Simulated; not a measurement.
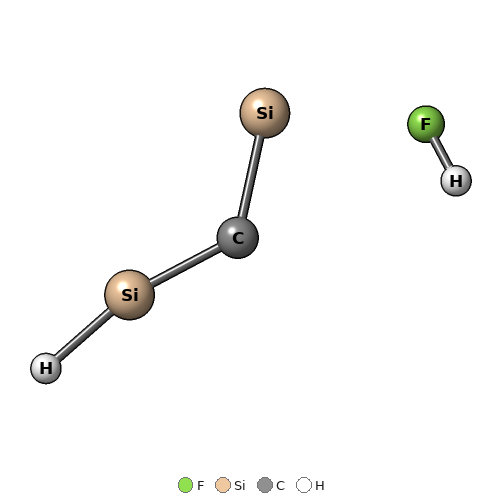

Charge +1, singlet. Computed geometry: PBE0-D4/def2-TZVP optimisation. No frequency run is at hand to confirm it as a minimum. Method: RKS PBE0-D4/def2-TZVPP.

Question: Estimate the HOMO–LUMO gap.

Answer: 4.61 eV.

Question: Give the HOMO energy (Kohn–Sham orbital) at this level.

Answer: −12.39 eV.

Run time: a run of the PBE0-D4/def2-TZVPP calculation behind this (6 atoms in its input) took 2.9 s of wall time on 2 threads of Intel Xeon Platinum 8259CL. The host was shared with other jobs. The program was a development build.
